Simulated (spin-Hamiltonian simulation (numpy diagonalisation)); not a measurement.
# Energy levels of O₂⁻ in a magnetic field

Levels of a spin Hamiltonian for the superoxide ion O₂⁻ with the field along y. Spin S = 1/2; g = 2.0039, 1.9924 and 2.3484 along x, y and z; A(¹⁷O) = −210, 30.0 and 30.0 MHz along x, y and z.

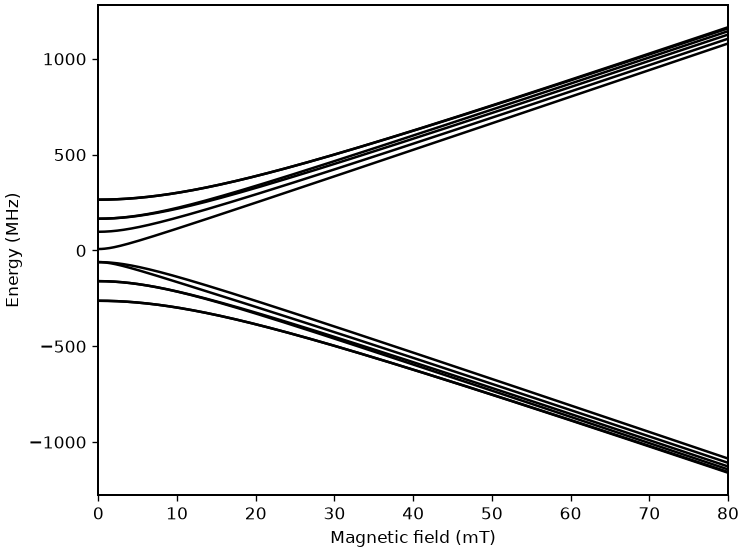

The diagram has 12 levels: 2S + 1 = 2 for the electron spin times 2I + 1 = 6 for the ¹⁷O nucleus. At zero field they fall into seven groups between 0 and 528 MHz above the lowest. The splitting comes from the hyperfine coupling alone. Towards strong fields the slopes approach ±g μ_B/2h = ±13.9 GHz/T.

Values given without a source come from calculations.
